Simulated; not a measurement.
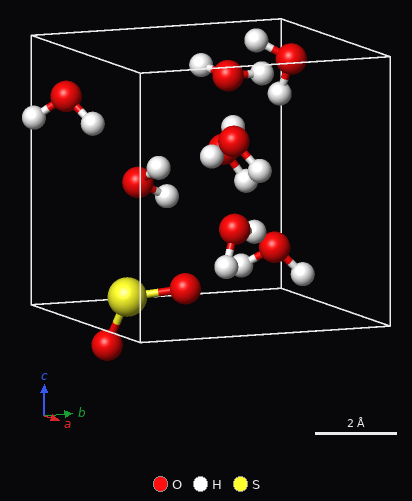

Starting frame of a dynamics run of a periodic cell with 8 H2O + 1 SO2 at 1.101 g/cm³. A ball-and-stick model of the simulation cell, seen slightly off an axis.

These are results of DFT PBE-D3(BJ), scalar-relativistic, plane waves, PAW, not measurements.

The input:
```yaml
crystal:
  lattice:
    - [6.796884, 0.0, 0.0]
    - [0.0, 6.796884, 0.0]
    - [0.0, 0.0, 6.796884]
  atoms:
    - { symbol: O, position: [0.11641356, 0.08297622, 0.78117231] }
    - { symbol: H, position: [0.0520433, -0.0181845, 0.69951956] }
    - { symbol: H, position: [0.20437236, 0.15103666, 0.68767521] }
    - { symbol: O, position: [0.09131514, 0.92842836, 0.16580562] }
    - { symbol: H, position: [0.11791166, 1.0291123, 0.06338259] }
    - { symbol: H, position: [0.01070499, 0.82968701, 0.0929088] }
    - { symbol: O, position: [0.86715306, 0.65633283, 0.99029075] }
    - { symbol: H, position: [0.8114851, 0.63422903, 0.8554876] }
    - { symbol: H, position: [0.81791099, 0.53795544, 1.05955138] }
    - { symbol: O, position: [0.31533407, 0.64414814, 0.85157388] }
    - { symbol: H, position: [0.29955697, 0.7866614, 0.84921347] }
    - { symbol: H, position: [0.18184975, 0.59481991, 0.87503726] }
    - { symbol: O, position: [0.66374387, 0.51547518, 0.66434311] }
    - { symbol: H, position: [0.71587763, 0.59645927, 0.55741431] }
    - { symbol: H, position: [0.53352725, 0.56946722, 0.69598963] }
    - { symbol: O, position: [0.3757262, 0.64448075, 0.28957113] }
    - { symbol: H, position: [0.29166397, 0.7596101, 0.26170858] }
    - { symbol: H, position: [0.40402795, 0.59842347, 0.15650597] }
    - { symbol: O, position: [0.36908164, 0.25990854, 0.48639783] }
    - { symbol: H, position: [0.34185018, 0.38820818, 0.42356848] }
    - { symbol: H, position: [0.49300268, 0.28891247, 0.55604898] }
    - { symbol: O, position: [-0.02346669, 0.773954, 0.52302254] }
    - { symbol: H, position: [-0.00151037, 0.85484537, 0.40392333] }
    - { symbol: H, position: [0.08532914, 0.67971362, 0.51695912] }
    - { symbol: S, position: [0.63600093, 0.10109671, 1.10829698] }
    - { symbol: O, position: [0.72008911, 0.29648616, 1.13878175] }
    - { symbol: O, position: [0.54464167, 0.06012886, 0.91919034] }
basis:
  ecutwfc: 420.0
kpoints:
  mp_grid: { grid: [1, 1, 1] }
hamiltonian:
  xc: pbe
  dispersion: d3bj
scf:
  occupations: { method: fermi_dirac, width: 0.02 }
  lower_state_search: "off"
md:
  timestep: 0.5
  n_steps: 300
  ensemble: nvt_langevin
  temperature: 1000.0
  initial_velocities: maxwell_boltzmann
  seed: 243428
  friction: 0.02
```

Run as
```bash
dft run input.yaml --threads 1 --pin off --max-ram 3072MiB --backend cpu --events-out ev --progress --plain --runs-dir out
```

Q: What does the trajectory do?

A: Over the second half the temperature averages 943 K (spread ±114 K). The potential energy still changes at the end, so equilibrium isn't shown. The potential energy in the second half lies on average 107 meV per atom above the first frame. Root-mean-square distances from the starting positions over the second half, with the common drift of all atoms taken out: H 1.28 Å, O 0.79 Å, S 0.61 Å. The heavy atoms stay within a fraction of a molecule's size of their starting places, while the hydrogen atoms travel further, as molecules turn; so short a run doesn't tell a liquid from a solid.

Along the run (each row but the first and the last is the mean over the interval that it begins):

```
time (fs)  potential energy (meV/atom)  T (K)
      0.0                          0.0    963
     25.0                         67.4    723
     50.0                         75.3    745
     75.0                         95.2    883
    100.0                        111.9   1012
    125.0                        113.0    935
    150.0                        103.3    880
```

The paths of the atoms:

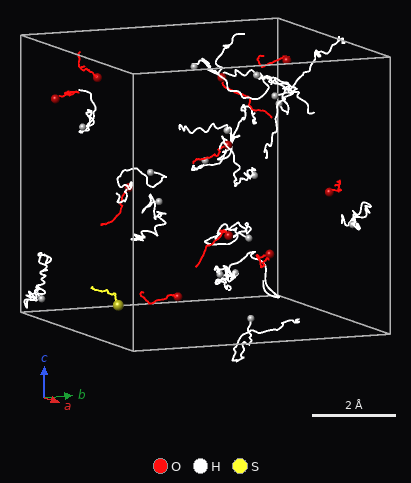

Limits of the set-up: the periodic images lie only 6.8 Å apart, so the values are limited by the cell's size.

The run took 9.6 min on 1 thread of Arm Neoverse V1, on a shared host, peak memory 0.37 GiB.
